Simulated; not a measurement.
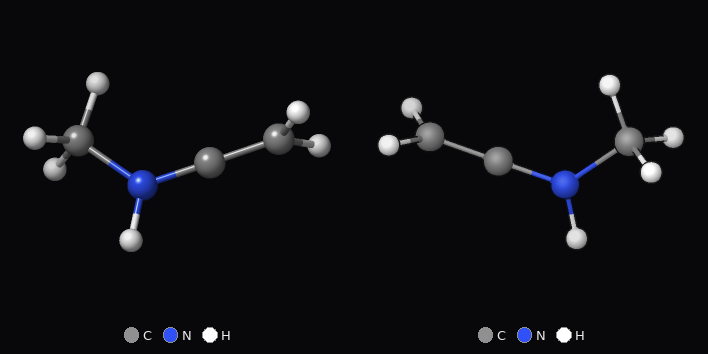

Two views of one molecule.

The species has charge +1 and is a spin singlet. The computed structure is the end point of a PBE-D4/def2-SVP optimisation. No frequency run is at hand to confirm it as a minimum.

Description:

Formula C3H6N(+). The point group is Cs. Coordination: 1 C trigonal planar; 1 C linear; 1 C tetrahedral; 1 N trigonal planar.

Time and hardware: the run behind this (10 atoms in its input) took 9 s of wall time on 2 threads of Arm Neoverse V2. The host was shared, so the time is rough. The program was a development build.
